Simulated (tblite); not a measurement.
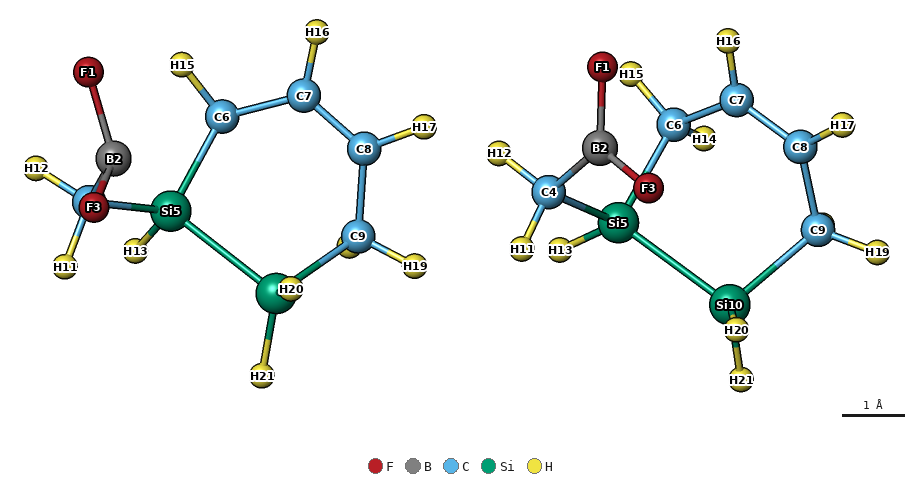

Two geometries of C₅H₁₁BF₂Si₂, drawn at one scale. One is the start of a relaxation, the other its converged end. A ball-and-stick model, seen at a tilt.

Computed with GFN2-xTB geometry optimisation, gas phase in tblite 0.8.0. 

Q: Which of the two is the end point?

A: The right one is the relaxed one. An F atom moves most after the best rigid fit: 1.67 Å. Largest moves by element: F 1.67 Å, H 1.10 Å, C 0.63 Å, B 0.52 Å, Si 0.34 Å. Near-neighbour distances that change, for instance: B–F 1.470 → 1.327 Å, C–Si 1.828 → 1.932 Å, Si–Si 2.259 → 2.320 Å, C–H 1.134 → 1.087 Å. Among the angles between lasting bonds that change: Si–Si–H 105.3° → 120.6°, Si–C–C 120.7° → 108.8°, C–Si–C 117.5° → 107.8°. Groups turn about C–Si by about 35°, Si–Si by about 30°, C–C by about 20°. After 114 geometry steps the energy has fallen by 43.9 kcal/mol. The run took 1.3 s on 1 thread of Arm Neoverse V1, with other jobs on the host.
